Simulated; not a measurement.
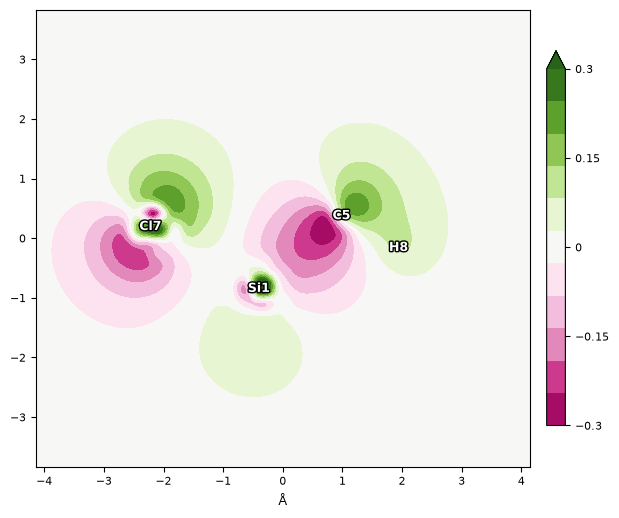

The picture shows: CH$_{5}$ClSi···HF. The HOMO−1 on the plane of atoms C5, Si1 and Cl7 (values in Å⁻³ᐟ²; the overall sign is arbitrary).

The product side of a reaction path; geometry: PBE0-D4/def2-TZVP.

Level of theory: RKS PBE0-D4/def2-TZVPP.

Input

```
crystal:
  periodic: [false, false, false]
  atoms:
    - {symbol: Si, position_ang: [-0.993359, 0.359302, -0.351874]}
    - {symbol: F, position_ang: [2.637466, 0.344538, -0.697022]}
    - {symbol: H, position_ang: [-0.998536, -0.011192, -1.785536]}
    - {symbol: H, position_ang: [-2.358954, 0.733505, 0.084147]}
    - {symbol: C, position_ang: [-0.224319, -0.939747, 0.719293]}
    - {symbol: H, position_ang: [2.019308, 1.028432, -0.566307]}
    - {symbol: Cl, position_ang: [0.130423, 2.113862, -0.211862]}
    - {symbol: H, position_ang: [-0.804895, -1.864102, 0.651095]}
    - {symbol: H, position_ang: [0.798035, -1.144047, 0.394881]}
    - {symbol: H, position_ang: [-0.205170, -0.620552, 1.763184]}
basis:
  gaussian: {orbitals: def2-TZVPP}
hamiltonian: {xc: pbe0, dispersion: d4}
output: {orbitals: {seedname: orbitals}}
```

Launched as:

```sh
dft run in.yaml --threads 4 --pin off --events-out ev --progress --plain --max-ram 9574MiB
```

Q: Where does this orbital lie, and at what energy?

A: Its weight (Hirshfeld) is mainly on Cl7 (about 45 %), Si1 (about 20 %), H4 (about 20 %) and C5 (about 5 %). Its energy is −9.32 eV.

Time and hardware: the PBE0-D4/def2-TZVPP run behind this (10 atoms in its input) needed 5.5 s of wall time on 4 threads of Intel Xeon at 2.5 GHz. The host was shared, so the time is rough. The program was a development build.
